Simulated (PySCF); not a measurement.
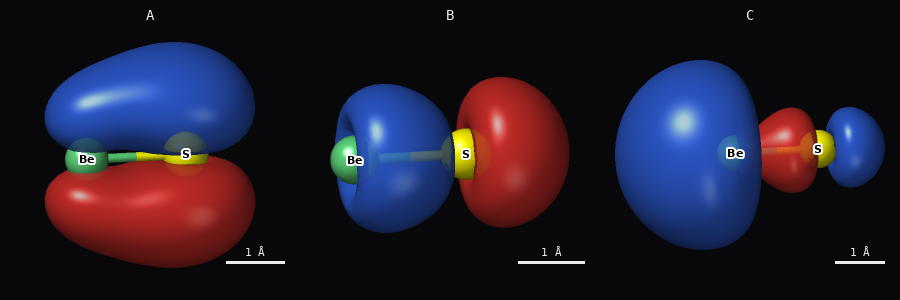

*BeS. Three frontier orbitals, each drawn at the value that holds 80 % of its norm (blue and red are the two phases), in no order; of a degenerate pair one member is drawn.*

Level of theory: PySCF 2.14.0, PBE0/def2-SVPD, non-relativistic Hamiltonian with scalar-relativistic core potentials where named, at a bond length of 1.759 Å.

### Label each orbital by symmetry, say whether it is occupied, and order them by energy.

Orbital B: σ, occupied, −8.70 eV; mainly on S (75 %).
Orbital A: π, occupied, −6.92 eV; mainly on S (80 %).
Orbital C: σ, empty, −4.04 eV; mainly on Be (85 %).
